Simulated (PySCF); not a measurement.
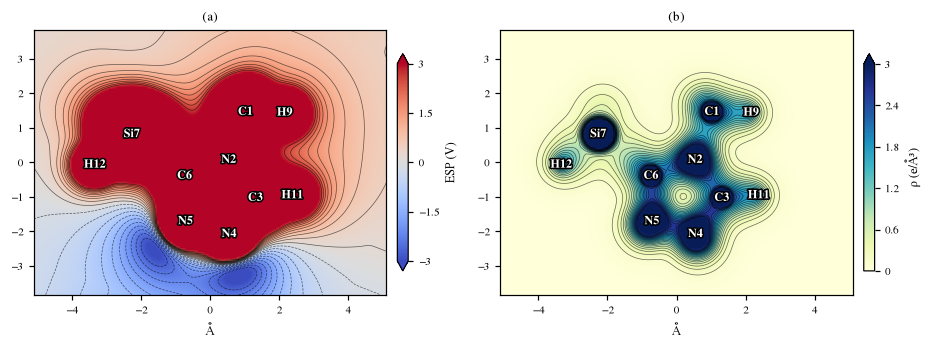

The picture shows: C3H7N3Si (SMILES Cn1cnnc1[SiH3]). (a) electrostatic potential; (b) total electron density on the plane of atoms C1, N2 and C6.

Geometry: GFN2-xTB, normal-mode sample at 300 K.

Computed with PBE0/pcSseg-1, SCF density, gas phase, non-relativistic in PySCF.

The calculation's input:

```
{"job": {"kind": "nmr", "xc": "PBE0", "basis": "pcSseg-1"}, "charge": 0, "multiplicity": 1}
C     -0.682348    -1.467457     0.147612
N     -0.739717     0.000211     0.062586
C     -1.858038     0.733773    -0.115402
N     -1.530007     1.986719    -0.171256
N     -0.219622     2.099200    -0.213341
C      0.282390     0.895763     0.030335
Si     2.124347     0.315155    -0.061550
H     -0.371158    -1.896449     1.192571
H     -1.738581    -1.868818    -0.013780
H      0.021920    -1.728597    -0.704909
H     -2.813847     0.273808    -0.188616
H      2.829688     1.546219    -0.047933
H      2.354651    -0.711266     1.032676
H      2.310148    -0.595284    -1.204653
```

Run with:

```sh
OMP_NUM_THREADS=1 python probes_run.py task.json out
```

Describe what can be read from this map.

Answer. The plane passes through C, N, Si and H nuclei. C–N (1.30 Å): ρ at the midpoint is about 2.7 e/Å³. N–N (1.32 Å): the density is about 2.7 e/Å³ at the midpoint. C–Si (1.93 Å): the density is about 0.86 e/Å³ at the midpoint. C–H (1.06 Å): ρ is about 2.1 e/Å³ halfway. C–N (1.35 Å): ρ at the midpoint is about 2.4 e/Å³. Outside the dense part of the molecule the potential is most negative (−3.2 V) near N4.

Timing: the PBE0/pcSseg-1 NMR shielding run behind this (14 atoms in its input) needed 19 s of wall time on one thread of Arm Neoverse V2, with a peak memory of 0.73 GiB. The host was shared, so the time is rough.
